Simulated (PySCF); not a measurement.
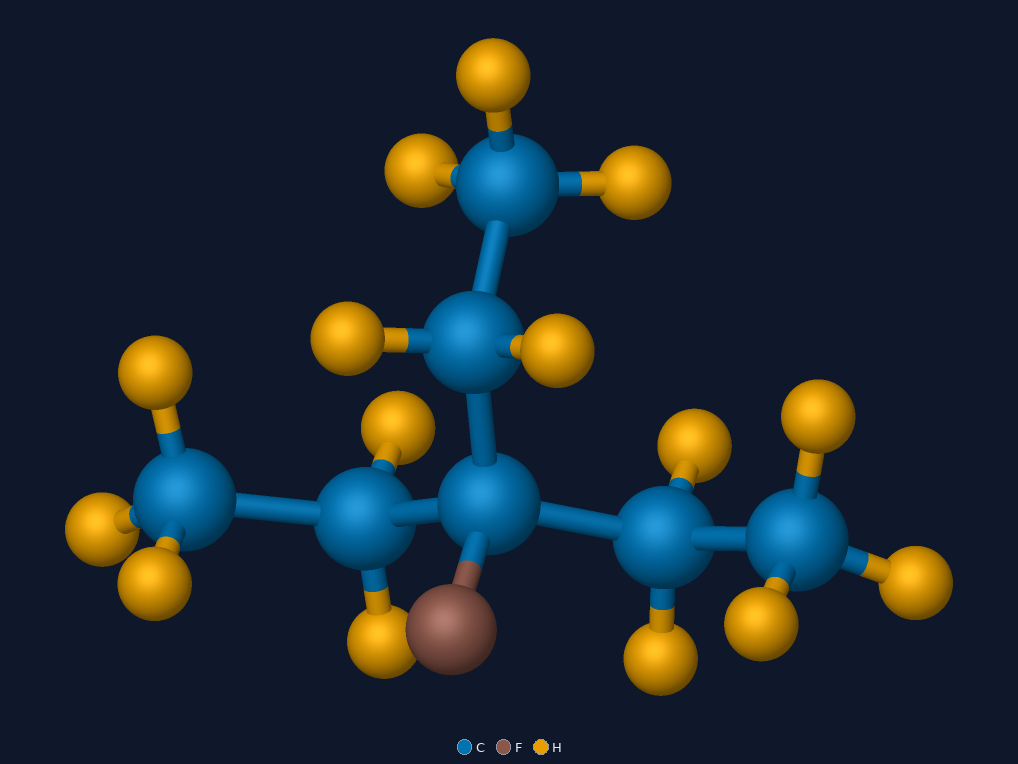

Source: calculation with PySCF.

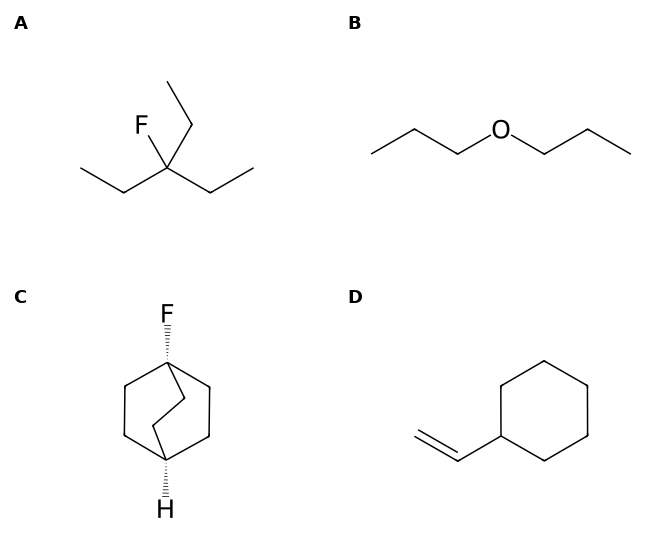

### Which structural formula matches the 3D model?

A, `CCC(F)(CC)CC`.

Time and hardware: 4 timed runs behind this (inputs of 21 to 23 atoms) took 70 to 95 s of wall time each, on one thread (processor not recorded).
